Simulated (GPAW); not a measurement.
# Deformation density of CsSnI₃

CsSnI₃ in the cubic space group Pm3̄m, with a = 6.233 Å. The map shows the electron density less that of free, spherical, neutral atoms set at the same places, in a plane through an I atom and its nearest Sn neighbour. It comes from a PBE density from GPAW (a 450 eV cutoff and 3 × 3 × 3 k-points). The geometry is the one relaxed with PBE. Red marks more electrons than in the free atoms, blue fewer; grey discs hide the 0.65 Å about each nucleus in or near the plane.

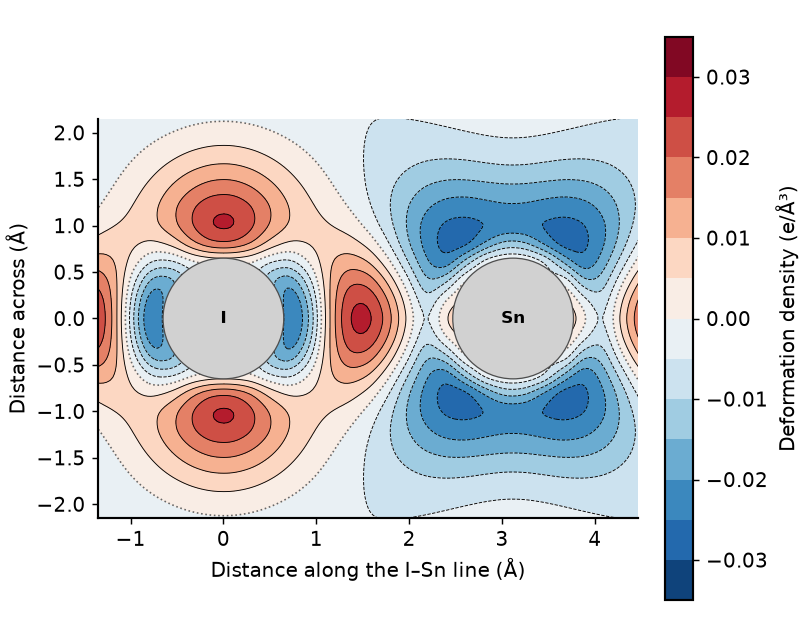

I and Sn are 3.12 Å apart, and the deformation density between them is highest about halfway, at 0.029 e/Å³. Counted over the region closer to an atom than to any other, the charges are I −0.16 e, Cs +0.24 e and Sn +0.24 e (positive where electrons were lost). In the whole cell, more than half an ångström from the nuclei, the deformation density runs from −0.031 to 0.029 e/Å³. Whether CsSnI₃ takes this structure at room conditions isn't tested here.

Values given without a source come from calculations.

Measured cost: 8.2 s on 4 MPI ranks of Arm Neoverse V1, shared host (GPAW, SCF and density, PBE, CsSnI3, 5 atoms, k-mesh 3×3×3, cutoff 450 eV).
